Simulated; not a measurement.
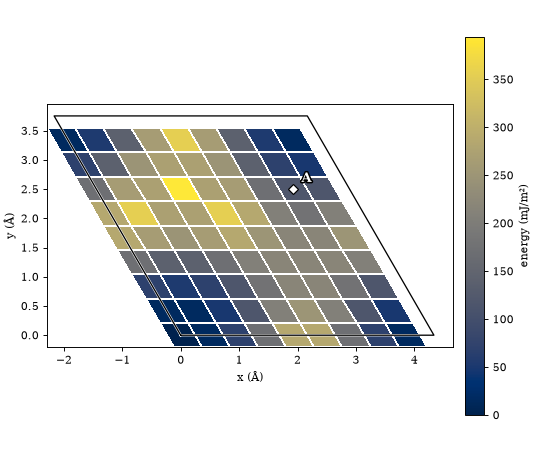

A bilayer of two InAs sheets of the honeycomb type (4 atoms in the cell). The upper layer of a bilayer is slid over the lower one; relaxed at each slide: the heights of all atoms; the origin of the map has As4 above In1. Places are given modulo a cell vector. The map is drawn in real space over the plane of the slide. The scan uses a 9 × 9 grid; 19 points were computed and 62 follow by symmetry. Energies are in mJ/m², from the lowest grid point. The relaxed layer distance jumps between some neighbouring points. All numbers below come from an electronic-structure code, DFT PBE+D3(BJ), scalar-relativistic, plane waves, PAW. Settings: cutoff 420 eV, k-mesh 6×6×1, gaussian smearing 0.05 eV, no spin polarisation.

In the figure: one coloured cell a grid point, the outline of one cell of the plane, the point A.

**Is A at rest? If not, where is it pushed?**

A, at (7/9, 6/9) of the cell vectors, is not a stationary point. The computed force is 0.19 eV/Å in the plane, pointing up in the picture (components 0.06 and 0.18 eV/Å, for the cell of 16.28 Å², or 183 mJ/m² for each Å).

PAW datasets: the set soft_1.

Run time: the run behind this (4 atoms in its input) needed 25 min (wall time) on one thread of Arm Neoverse V2. The command was `dft run input.yaml --threads 1 --pin off --max-ram 3072MiB --backend cpu --events-out ev --progress --plain --runs-dir out`. The host was shared, so the time is rough. The program was a development build.
